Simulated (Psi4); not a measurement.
## Excited-state calculation, with input and output: C₂H₆Si

The run: excited-state calculation of C₂H₆Si, SMILES C=C[SiH3]. Method and program: TDA (B3LYP)/6-311+G**, RKS (Psi4 1.11).

The geometry comes from this level: PBE0-D4/def2-TZVP.

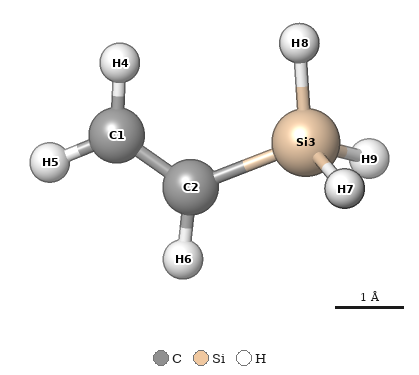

*The input geometry (ball-and-stick view, seen at a tilt; atoms are numbered from 1 in the order of the input).*

The input (calc.dat)
```python
memory 1600 MB

molecule geom {
  0 1
  C     -0.713700     0.870200    -1.048300
  C     -0.071300     0.712500     0.105600
  Si     0.560600    -0.932000     0.700100
  H     -0.905700     0.033000    -1.713900
  H     -1.076700     1.838600    -1.381500
  H      0.089400     1.592000     0.727600
  H      2.035800    -0.893900     0.893800
  H      0.223400    -1.972400    -0.307300
  H     -0.053200    -1.294300     2.006700
  symmetry c1
}

set basis 6-311+G**
set puream true
set scf_type pk
set dft_radial_points 50
set dft_spherical_points 194
set save_jk true

from psi4.driver.procrouting.response.scf_response import tdscf_excitations
result, w = energy('b3lyp', return_wfn=True)
states = tdscf_excitations(w, states=4, tda=True)
print_variables()
```

Launched with:
```bash
psi4 calc.dat calc.out -n 1
```

Output
```
Psi4 1.11 release

   => Loading Basis Set <=

    Name: 6-311+G**
    Role: ORBITAL
    Keyword: BASIS

         ---------------------------------------------------------
                                   SCF
                              RKS Reference
                        1 Threads,   1525 MiB Core
         ---------------------------------------------------------

  ==> Geometry <==

    Molecular point group: c1
    Full point group: C1

    Geometry (in Angstrom), charge = 0, multiplicity = 1:

       Center              X                  Y                   Z               Mass
    ------------   -----------------  -----------------  -----------------  -----------------
         C           -0.827089773683     1.004361142218    -1.194815719193    12.000000000000
         C           -0.184689773683     0.846661142218    -0.040915719193    12.000000000000
         SI           0.447210226317    -0.797838857782     0.553584280807    27.976926534650
         H           -1.019089773683     0.167161142218    -1.860415719193     1.007825032230
         H           -1.190089773683     1.972761142218    -1.528015719193     1.007825032230
         H           -0.023989773683     1.726161142218     0.581084280807     1.007825032230
         H            1.922410226317    -0.759738857782     0.747284280807     1.007825032230
         H            0.110010226317    -1.838238857782    -0.453815719193     1.007825032230
         H           -0.166589773683    -1.160138857782     1.860184280807     1.007825032230

  Running in c1 symmetry.

  Rotational constants: A =      1.14623  B =      0.17629  C =      0.16128 [cm^-1]
  Rotational constants: A =  34363.08771  B =   5284.91895  C =   4834.96981 [MHz]
  Nuclear repulsion =   98.321908362882866

  Charge       = 0
  Multiplicity = 1
  Electrons    = 32
  Nalpha       = 16
  Nbeta        = 16

  ==> Algorithm <==

  SCF Algorithm Type is PK.
  DIIS enabled.
  MOM disabled.
  Fractional occupation disabled.
  Guess Type is SAD.
  Energy threshold   = 1.00e-06
  Density threshold  = 1.00e-06
  Integral threshold = 1.00e-12

  ==> Primary Basis <==

  Basis Set: 6-311+G**
    Blend: 6-311+G**
    Number of shells: 58
    Number of basis functions: 110
    Number of Cartesian functions: 113
    Spherical Harmonics?: true
    Max angular momentum: 2

  ==> DFT Potential <==

   => LibXC <=

    Version 7.1.2

   => Composite Functional: B3LYP <=

    B3LYP Hyb-GGA Exchange-Correlation Functional

    Deriv               =              1
    GGA                 =           TRUE
    Meta                =          FALSE

    Exchange Hybrid     =           TRUE
    MP2 Hybrid          =          FALSE

   => Exchange Functionals <=

    0.0800   Slater exchange
    0.7200         Becke 88

   => Exact (HF) Exchange <=

    0.2000               HF

   => Correlation Functionals <=

    0.1900   Vosko, Wilk & Nusair (VWN5_RPA)
    0.8100   Lee, Yang & Parr

   => LibXC Density Thresholds  <==

    XC_HYB_GGA_XC_B3LYP:  1.00E-15

   => Molecular Quadrature <=

    Radial Scheme          =       TREUTLER
    Pruning Scheme         =           NONE
    Nuclear Scheme         =       TREUTLER

    Blocking Scheme        =         OCTREE
    BS radius alpha        =              1
    Pruning alpha          =              1
    Radial Points          =             50
    Spherical Points       =            194
    Total Points           =          85203
    Total Blocks           =            725
    Max Points             =            256
    Max Functions          =            109
    Weights Tolerance      =       1.00E-15

  ==> Integral Setup <==

  Using in-core PK algorithm.
   Calculation information:
      Number of atoms:                   9
      Number of AO shells:              58
      Number of primitives:             99
      Number of atomic orbitals:       113
      Number of basis functions:       110

      Integral cutoff                 1.00e-12
      Number of threads:                 1

  Performing in-core PK
  Using 37277130 doubles for integral storage.
  We computed 1338031 shell quartets total.
  Whereas there are 1464616 unique shell quartets.

  ==> DiskJK: Disk-Based J/K Matrices <==

    J tasked:                  Yes
    K tasked:                  Yes
    wK tasked:                  No
    Memory [MiB]:             1117
    Schwarz Cutoff:          1E-12

  Cached 11.2% of DFT collocation blocks in 0.028 [GiB].

  Minimum eigenvalue in the overlap matrix is 8.8799392791E-05.
  Reciprocal condition number of the overlap matrix is 1.0844909077E-05.
    Using symmetric orthogonalization.

  ==> Pre-Iterations <==

  SCF Guess: Superposition of Atomic Densities via on-the-fly atomic UHF (no occupation information).

   -------------------------
    Irrep   Nso     Nmo
   -------------------------
     A        110     110
   -------------------------
    Total     110     110
   -------------------------

  ==> Iterations <==

                        Total Energy        Delta E     RMS |[F,P]|

   @RKS iter SAD:  -368.66496912597142   -3.68665e+02   0.00000e+00
   @RKS iter   1:  -368.99260662796371   -3.27638e-01   7.48311e-03 ADIIS/DIIS
   @RKS iter   2:  -368.70079023095792    2.91816e-01   9.28920e-03 ADIIS/DIIS
   @RKS iter   3:  -369.33143530639205   -6.30645e-01   9.74323e-04 ADIIS/DIIS
   @RKS iter   4:  -369.33516525697746   -3.72995e-03   5.85170e-04 ADIIS/DIIS
   @RKS iter   5:  -369.33661190387670   -1.44665e-03   2.80688e-04 ADIIS/DIIS
   @RKS iter   6:  -369.33710978281664   -4.97879e-04   2.35296e-05 DIIS
   @RKS iter   7:  -369.33711339150824   -3.60869e-06   3.43775e-06 DIIS
   @RKS iter   8:  -369.33711348073814   -8.92299e-08   6.18926e-07 DIIS
  Energy and wave function converged.

  ==> Post-Iterations <==

   Electrons on quadrature grid:
      Ntotal   =   32.0001230854 ; deviation = 1.231e-04

    Orbital Energies [Eh]
    ---------------------

    Doubly Occupied:

       1A    -66.094026     2A    -10.184586     3A    -10.172321
       4A     -5.268838     5A     -3.626985     6A     -3.626718
       7A     -3.626543     8A     -0.774541     9A     -0.595069
      10A     -0.528094    11A     -0.464622    12A     -0.413944
      13A     -0.355856    14A     -0.346757    15A     -0.325484
      16A     -0.285586

    Virtual:

      17A     -0.026680    18A     -0.001089    19A      0.015973
      20A      0.023529    21A      0.032235    22A      0.038639
      23A      0.049965    24A      0.055672    25A      0.058212
      26A      0.082990    27A      0.085689    28A      0.104391
      29A      0.110494    30A      0.132537    31A      0.136991
      32A      0.149072    33A      0.157543    34A      0.183167
      35A      0.199216    36A      0.249157    37A      0.267274
      38A      0.267616    39A      0.320000    40A      0.334206
      41A      0.361998    42A      0.377035    43A      0.421205
      44A      0.447581    45A      0.472285    46A      0.512226
      47A      0.523335    48A      0.530995    49A      0.562276
      50A      0.622221    51A      0.651320    52A      0.658331
      53A      0.707260    54A      0.753848    55A      0.776838
      56A      0.802178    57A      0.844837    58A      0.847585
      59A      0.863628    60A      0.942505    61A      1.029846
      62A      1.093965    63A      1.187582    64A      1.213606
      65A      1.259477    66A      1.265307    67A      1.278611
      68A      1.366440    69A      1.447101    70A      1.471877
      71A      1.492753    72A      1.533843    73A      1.592918
      74A      1.605327    75A      1.608988    76A      1.667551
      77A      1.685723    78A      1.713766    79A      1.773762
      80A      1.877061    81A      1.900709    82A      2.041331
      83A      2.072477    84A      2.080790    85A      2.106684
      86A      2.138224    87A      2.159394    88A      2.250999
      89A      2.400630    90A      2.537847    91A      2.591524
      92A      2.601330    93A      2.643175    94A      2.669330
      95A      2.680582    96A      2.710844    97A      2.726478
      98A      2.885519    99A      2.960670   100A      3.239633
     101A      3.488342   102A      3.732086   103A      4.038515
     104A      5.659091   105A     11.417635   106A     11.434046
     107A     11.471211   108A     23.676881   109A     24.253051
     110A    141.114085

    Final Occupation by Irrep:
              A
    DOCC [    16 ]
    NA   [    16 ]
    NB   [    16 ]

  @RKS Final Energy:  -369.33711348073814

   => Energetics <=

    Nuclear Repulsion Energy =             98.3219083628828656
    One-Electron Energy =                -702.3008662026063575
    Two-Electron Energy =                 262.0993295070920794
    DFT Exchange-Correlation Energy =     -27.4574851481066702
    Empirical Dispersion Energy =           0.0000000000000000
    VV10 Nonlocal Energy =                  0.0000000000000000
    Total Energy =                       -369.3371134807381395

Computation Completed

Properties will be evaluated at   0.000000,   0.000000,   0.000000 [a0]

Properties computed using the SCF density matrix

 Multipole Moments:

 ------------------------------------------------------------------------------------
     Multipole            Electronic (a.u.)      Nuclear  (a.u.)        Total (a.u.)
 ------------------------------------------------------------------------------------

 L = 1.  Multiply by 2.5417464519 to convert [e a0] to [Debye]
 Dipole X            :          0.2315187           -0.3346190           -0.1031003
 Dipole Y            :          0.1290252            0.0838217            0.2128469
 Dipole Z            :          0.4835439           -0.6007496           -0.1172058
 Magnitude           :                                                    0.2639520

 ------------------------------------------------------------------------------------

	total time  =          6 seconds =       0.10 minutes

******************************************************************************************
**********                               WARNING                                **********
**********       The names of excited state variables changed between 1.5       **********
**********     and 1.6. For a quick solution, remove the symmetry specifier     **********
**********   from the variable name. For full details, see 'Notes on Psivars'   **********
**********                        in the documentation.                         **********
******************************************************************************************

         ---------------------------------------------------------
                         TDSCF excitation energies
         ---------------------------------------------------------

  ==> Options <==

     Residual threshold  : 1.0000e-04
     Initial guess       : denominators
     Reference           : RHF
     Solver type         : TDA (Davidson)

  ==> Requested Excitations <==

      4 singlet states with A symmetry

  ==> Seeking the lowest 4 singlet states with A symmetry

                         Generalized Davidson Solver

  ==> Options <==

    Max number of iterations        = 60
    Eigenvector tolerance           = 1.0000e-04
    Max number of expansion vectors = 800

  => Iterations <=
                           Max[D[value]]     Max[|R|]   # vectors
  DavidsonSolver iter   1:   2.78326e-01  4.64184e-02     16
  DavidsonSolver iter   2:   2.84016e-03  8.89761e-03     20
  DavidsonSolver iter   3:   1.58209e-04  1.73515e-03     24
  DavidsonSolver iter   4:   3.77921e-03  4.04258e-02     28
  DavidsonSolver iter   5:   1.91695e-03  6.24637e-03     32
  DavidsonSolver iter   6:   4.83875e-05  1.90068e-03     33
  DavidsonSolver iter   7:   4.35156e-06  3.39942e-04     34
  DavidsonSolver iter   8:   1.44118e-07  8.26718e-05     35      Converged

******************************************************************************************
**********                               WARNING                                **********
**********  Length-gauge rotatory strengths are **NOT** gauge-origin invariant  **********
******************************************************************************************

                                    Excitation Energy         Total Energy        Oscillator Strength             Rotatory Strength
     #   Sym: GS->ES (Trans)        au              eV              au          au (length)    au (velocity)    au (length)    au (velocity)
    ---- -------------------- --------------- --------------- --------------- --------------- --------------- --------------- ---------------
     1        A->A (1 A)       0.24905         6.77707        -369.08806       0.0083          0.0004         -0.0001         -0.0000
     2        A->A (1 A)       0.25054         6.81755        -369.08657       0.0074          0.0150         -0.0002         -0.0001
     3        A->A (1 A)       0.26925         7.32674        -369.06786       0.4679          0.1235         -0.0012         -0.0008
     4        A->A (1 A)       0.27375         7.44921        -369.06336       0.0044          0.0086          0.0003          0.0000

Contributing excitations
Only contributions with abs(coeff) > 1.00e-01 will be printed:

Excited State    1 (1 A):   0.24905 au   182.95 nm f = 0.0083
  Sums of squares: Xssq =  1.000000e+00
     15a  ->  17a    -0.879054 (77.274%)
     16a  ->  18a     0.435948 (19.005%)
     16a  ->  19a    -0.141162 ( 1.993%)

Excited State    2 (1 A):   0.25054 au   181.86 nm f = 0.0074
  Sums of squares: Xssq =  1.000000e+00
     15a  ->  17a    -0.442994 (19.624%)
     16a  ->  18a    -0.887272 (78.725%)

Excited State    3 (1 A):   0.26925 au   169.22 nm f = 0.4679
  Sums of squares: Xssq =  1.000000e+00
     13a  ->  17a     0.321162 (10.314%)
     16a  ->  17a    -0.878361 (77.152%)
     16a  ->  22a     0.224457 ( 5.038%)
     16a  ->  31a     0.118454 ( 1.403%)

Excited State    4 (1 A):   0.27375 au   166.44 nm f = 0.0044
  Sums of squares: Xssq =  1.000000e+00
     16a  ->  18a     0.110191 ( 1.214%)
     16a  ->  19a     0.951010 (90.442%)
     16a  ->  20a     0.244995 ( 6.002%)

******************************************************************************************
**********                               WARNING                                **********
**********       The names of excited state variables changed between 1.5       **********
**********     and 1.6. For a quick solution, remove the symmetry specifier     **********
**********   from the variable name. For full details, see 'Notes on Psivars'   **********
**********                        in the documentation.                         **********
******************************************************************************************

  Variable Map:
  ----------------------------------------------------------------------------
  "CURRENT ENERGY"              =>    -369.337113480738
  "CURRENT REFERENCE ENERGY"    =>    -369.337113480738
  "DD SOLVATION ENERGY"         =>       0.000000000000
  "DFT FUNCTIONAL TOTAL ENERGY" =>    -369.337113480738
  "DFT TOTAL ENERGY"            =>    -369.337113480738
  "DFT VV10 ENERGY"             =>       0.000000000000
  "DFT XC ENERGY"               =>     -27.457485148107
  "GRID ELECTRONS ALPHA"        =>      16.000061542716
  "GRID ELECTRONS BETA"         =>      16.000061542716
  "GRID ELECTRONS TOTAL"        =>      32.000123085432
  "NUCLEAR REPULSION ENERGY"    =>      98.321908362883
  "ONE-ELECTRON ENERGY"         =>    -702.300866202606
  "PCM POLARIZATION ENERGY"     =>       0.000000000000
  "PE ENERGY"                   =>       0.000000000000
  "SCF ITERATION ENERGY"        =>    -369.337113480738
  "SCF ITERATIONS"              =>       8.000000000000
  "SCF TOTAL ENERGY"            =>    -369.337113480738
  "TWO-ELECTRON ENERGY"         =>     262.099329507092
  "XC GRID RADIAL POINTS"       =>      50.000000000000
  "XC GRID SPHERICAL POINTS"    =>     194.000000000000
  "XC GRID TOTAL POINTS"        =>   85203.000000000000

  Array Variable Map:
  ----------------------------------------------------------------------------
  "CURRENT DIPOLE"              =>      -0.103100295817 ... -0.117205776823 1 by 3
  "SCF DIPOLE"                  =>      -0.103100295817 ... -0.117205776823 1 by 3
  "SCF TOTAL ENERGIES"          =>    -368.664969125971 ... -369.337113480738 1 by 9

    Psi4 run time: 0:00:21.30
```

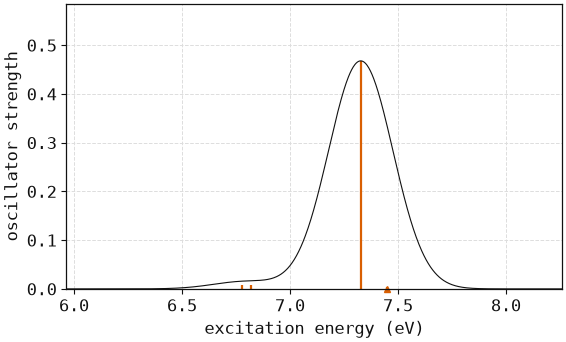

*Computed excitations as sticks (degenerate states added up, dark ones marked on the axis), with a Gaussian envelope of 0.35 eV full width at half maximum, scaled to the tallest.*

Of the 4 states the lowest lies at 6.78 eV (f = 0.008); the strongest line is at 7.33 eV, or 169 nm (f = 0.468).

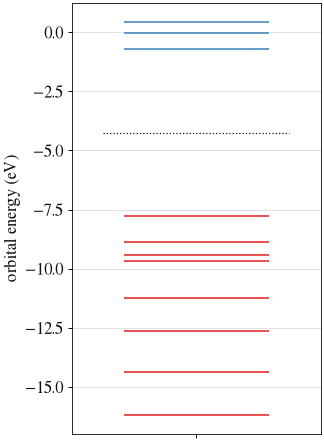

*Orbital energies near the frontier; the dotted line parts filled from empty levels, and levels within 0.02 eV of each other stand side by side.*

Highest filled −7.77 eV, lowest empty −0.73 eV, 7.04 eV apart.

Summary

| quantity | value |
| --- | --- |
| outcome | converged |
| total energy | −369.337113 hartree |
| basis functions | 110 |
| HOMO | −7.77 eV |
| LUMO | −0.73 eV |
| dipole moment | 0.67 D |
| lowest excitation | 6.78 eV |
| hardware | 1 thread of AMD EPYC (Zen 3), 24 GiB of memory available, shared host |
| wall time | 23 s |
| peak memory | 0.51 GiB |
